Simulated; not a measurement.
System: Mn, space group P1 (No. 1), 4 atoms in the cell, a distorted cell.

```yaml
crystal:
  lattice:
    - [-3.33176, -0.10797, 3.26424]
    - [3.15378, 0.15768, 3.08626]
    - [0.13283, 3.05653, 0.02485]
  atoms:
    - { symbol: Mn, position: [0.99642, 0.02692, 0.92552] }
    - { symbol: Mn, position: [0.98605, 0.51500, 0.57438] }
    - { symbol: Mn, position: [0.51591, 0.99603, 0.45819] }
    - { symbol: Mn, position: [0.51200, 0.52879, 0.88675] }
```

Level of theory: DFT with PBE, PAW plane waves, spin-orbit coupling, 4×4×6 k mesh, 420 eV cutoff, Fermi-Dirac smearing of 0.1 eV.

What does the calculation give for the electronic structure?

It is a metal. The density of states at the Fermi level is about 6.1 per eV and cell (mean within 0.25 eV), or 1.5 per atom. By projected weight, the states within 0.3 eV of the Fermi level are Mn 3d almost alone. The tallest peak in the window is at −2.7 eV; by projected weight it is Mn 3d almost alone.

This magnetic state lies 144 meV an atom above the lowest one found. The run is magnetic, with a net spin moment of 0.5 μB a cell, so time reversal doesn't pair the spinor levels. The atoms aren't at rest in this cell (largest force 1.6 eV/Å), so the relaxed material can differ. The cell is at −14 GPa in this functional.

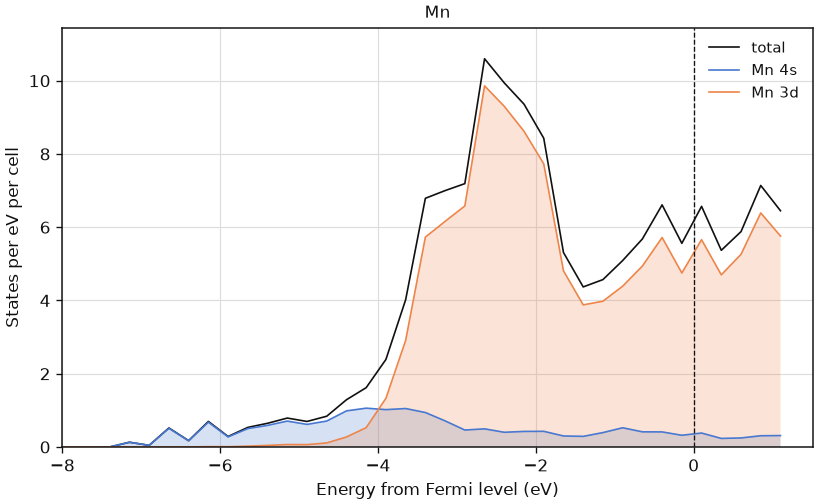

Density of states. Energies are counted from the Fermi level. The partial curves are projected on Löwdin-orthogonalised atomic shells.

Run time: the run behind this (4 atoms in its input) needed 3.1 min of wall time on 2 threads (processor not recorded). The program was a development build.
